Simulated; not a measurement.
# Lu3NbF: one candidate of a structure search, part 3 of 3

The task: take a trial cell of Lu3NbF to zero force and stress.

DFT PBE, scalar-relativistic, plane waves, PAW.

### Step 4. Final relaxation

The end of the coarse run is made exact in the group found at a tolerance of 0.06 Å and reduced to its primitive cell.

Contents of input.yaml:

```yaml
crystal:
  lattice:
    - [5.3860358036, 0.0, 0.0]
    - [0.0, 5.3860358036, 0.0]
    - [0.0, 0.0, 5.3860358036]
  atoms:
    - { symbol: Lu, position: [0.0, 0.5, 0.5] }
    - { symbol: Lu, position: [0.5, 0.0, 0.5] }
    - { symbol: Lu, position: [0.5, 0.5, 0.0] }
    - { symbol: Nb, position: [0.5, 0.5, 0.5] }
    - { symbol: F, position: [0.0, 0.0, 0.0] }
basis:
  ecutwfc: 420
kpoints:
  mp_grid: { grid: [8, 8, 8] }
hamiltonian:
  xc: pbe
scf:
  occupations: { method: gaussian, width: 0.1 }
output:
  forces: true
  stress: true
  eigenvalues: true
  write_density: true
  write_potential: true
  elf: true
  volumetric_format: npy
relax:
  adjacent_minimum: "off"
  f_tol: 0.01
  max_steps: 80
  cell: { stress_tol: 0.05 }
```

On the command line:

```bash
$ dft run input.yaml --threads 1 --pin off --max-ram 2560MiB --backend cpu --events-out ev --progress --plain --runs-dir out
```

The program printed, cut to the lines that bear on the results:

```text
Warning: RAYON_NUM_THREADS=1 ignored (pool sized by the plan → 1); use --threads N
[...]
Pseudopotentials: kind: paw
Pseudopotential: Lu, paw, valence charge 25, recommended cutoff 420 eV (normal), Lu.paw
Pseudopotential: Nb, paw, valence charge 13, recommended cutoff 420 eV (normal), Nb.paw
Pseudopotential: F, paw, valence charge 7, recommended cutoff 420 eV (normal), F.paw
Functional definition: PBE
[...]
Crystal: 5 atoms, lattice volume = 156.246 Å³
[...]
  cell:  # Å, volume = 155.4678 Å³
    - [5.377084002181264, -9.629649721936178e-35, -3.209883240645393e-35]
    - [-9.629649721936178e-35, 5.377084002181264, 0.0]
    - [-3.209883240645393e-35, 0.0, 5.377084002181264]
  atoms:
    - { symbol: Lu, position: [3.0729391825645137e-37, 0.5, 0.5] }
    - { symbol: Lu, position: [0.5, -5.00516609281344e-38, 0.5] }
    - { symbol: Lu, position: [0.5, 0.5, -3.491976343823649e-39] }
    - { symbol: Nb, position: [0.5, 0.5, 0.5] }
    - { symbol: F, position: [-7.170191425983874e-37, 2.758661311620419e-37, 4.3067708240487554e-38] }
```

Wall time 2.8 min (1 thread of Intel Xeon at 2.50GHz (Skylake/Cascade Lake), shared host); peak memory 0.6 GiB.

The steps of the relaxation:

```
step  energy from step 1 (eV/cell)  largest force component (eV/Å)  pressure (GPa)  volume (Å³)
   1                        0.0000                          0.0000           -0.16       156.25
   2                       -0.0009                          0.0000            0.03       155.47
   3                       -0.0004                          0.0000            0.02       155.47
```

Step 1 is the start. Step 3 repeats the geometry before it on a plane-wave basis chosen anew for that cell, so its energy need not be comparable with the rows above.

|  | before | after | change |
| --- | --- | --- | --- |
| a (Å) | 5.386 | 5.377 | -0.2 % |
| b (Å) | 5.386 | 5.377 | -0.2 % |
| c (Å) | 5.386 | 5.377 | -0.2 % |
| volume (Å³/atom) | 31.25 | 31.09 | -0.5 % |
| shortest distance (Å) | 2.693 | 2.689 | -0.2 % |
| space group (0.01 Å) | Pm-3m | Pm-3m | same |

Forces and stress were held to the start's 48 operations: a distortion of lower symmetry was not tested.

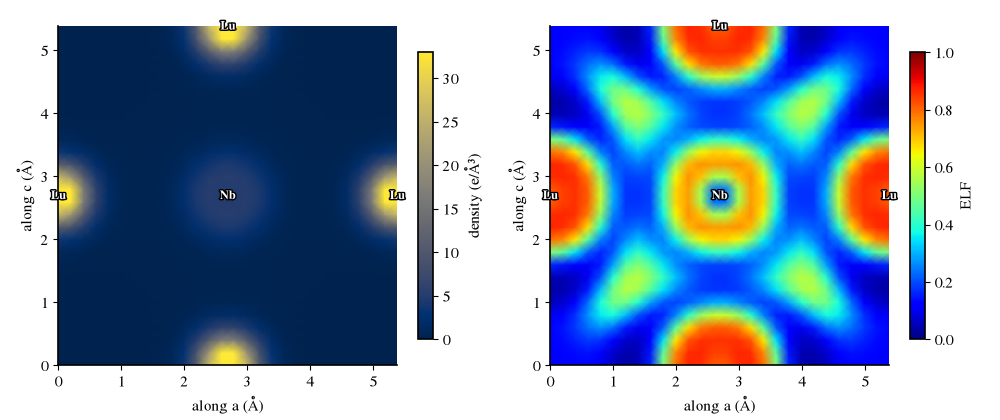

Density (left) and ELF (right) in a lattice plane of the grid's cell (edges 5.38 and 5.38 Å, at 0.500 of the third edge), which holds Lu and Nb. Only atoms in the plane are labelled; the density scale stops at 32.97 e/Å³. Both are smooth fields of the valence electrons: close to the nuclei they are not physical.

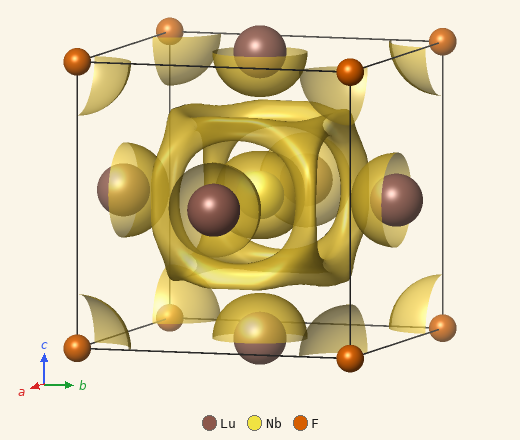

Surface of ELF = 0.53, drawn in one cell.

The highest ELF values outside the cores: 0.81 in the shell around F, 0.6 Å from F; 0.59 between the atoms, 2.0 Å from Nb.

### Step 5. The same system, input altered

Contents of input.yaml:

```yaml
crystal:
  lattice:
    - [5.3770840022, 0.0, 0.0]
    - [0.0, 5.3770840022, 0.0]
    - [0.0, 0.0, 5.3770840022]
  atoms:
    - { symbol: Lu, position: [0.0, 0.5, 0.5] }
    - { symbol: Lu, position: [0.5, 0.0, 0.5] }
    - { symbol: Lu, position: [0.5, 0.5, 0.0] }
    - { symbol: Nb, position: [0.5, 0.5, 0.5] }
    - { symbol: F, position: [0.0, 0.0, 0.0] }
basis:
  ecutwfc: "40 Ry/bohr"
kpoints:
  mp_grid: { grid: [8, 8, 8] }
hamiltonian:
  xc: pbe
scf:
  occupations: { method: gaussian, width: 0.1 }
  max_iter: 80
output:
  forces: true
  eigenvalues: true
  stress: true
```

On the command line:

```bash
$ dft run input.yaml --threads 1 --pin off --max-ram 2560MiB --backend cpu --events-out ev --progress --plain --runs-dir out
```

The program printed:

```text
Error: YAML parse error: error: line 13 column 12: unknown unit factor `Ry/bohr`
  --> <input>:13:12
   |
11 |     - { symbol: F, position: [0.0, 0.0, 0.0] }
12 | basis:
13 |   ecutwfc: "40 Ry/bohr"
   |            ^ unknown unit factor `Ry/bohr`
14 | kpoints:
15 |   mp_grid: { grid: [8, 8, 8] }
   |
```

It took 0.06 s on 1 thread of Intel Xeon at 2.50GHz (Skylake/Cascade Lake), shared host; peak memory 0.026 GiB.

### Step 6. Why it ended so

The run ended at the input check. It says: «line 13 column 12: unknown unit factor `Ry/bohr`»

The suspect setting: basis.ecutwfc is 40 Ry/bohr. The unit is at fault.

What to do: set basis.ecutwfc to 420.

### Step 7. What came out

What follows sums up all 3 parts. Changes of volume or cell count from the first structure of part 1.

| quantity | value |
| --- | --- |
| symmetry at the end (tolerance 0.05 Å) | space group Pm-3m (No. 221) |
| conventional cell | a = 5.377 Å, b = 5.377 Å, c = 5.377 Å, α = 90.00°, β = 90.00°, γ = 90.00° |
| volume | 31.09 Å³/atom |
| energy over the elements (uncorrected; H, N, O, F and Cl as molecules) | +0.34 eV/atom |
| gap on the mesh | none (metal) |

In words: The space group Pm-3m (No. 221) is kept, and the volume per atom grows by 75.2 % from the first guess. With a positive formation energy it can't be a ground state. No finished test with a distortion of lower symmetry is shown, so the end may be a saddle point. Spin-orbit coupling is left out for Lu. Some metallic runs here have no spin polarisation while others do; where cell and settings agree, the difference is what magnetism gains. Other magnetic orders were not searched.
